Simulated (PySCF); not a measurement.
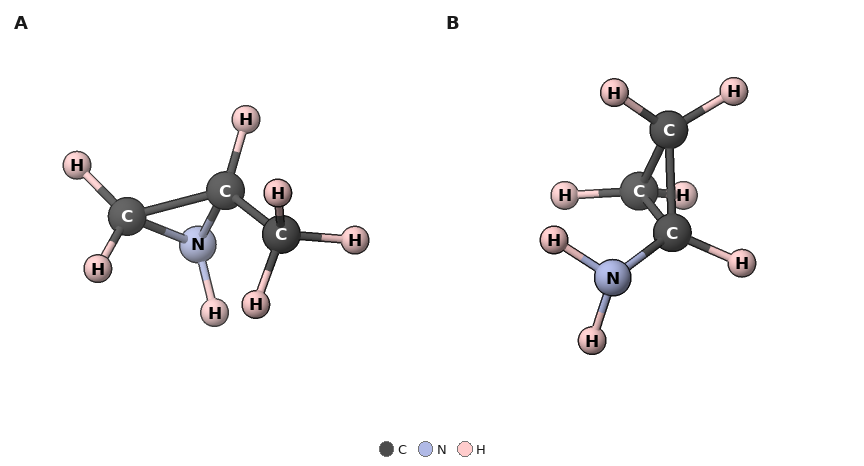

2 stationary structures of one formula. Geometries: PBE0-D3(BJ)/def2-SVP. Electronic energies: PBE0-D3(BJ)/def2-SVP (PySCF 2.14.0), without zero-point energy. No frequency run is at hand to confirm each as a minimum.

Question: Which structure is the most stable?

Answer: B is lowest; A lies 0.103 eV above it. A is `C[C@@H]1CN1`, B is `NC1CC1`.

Of two timed runs behind this (PBE0-D3(BJ)/def2-SVP geometry optimisation; inputs of 11 atoms), the shorter took 22 s of wall time and the longer 35 s, on one thread (processor not recorded).
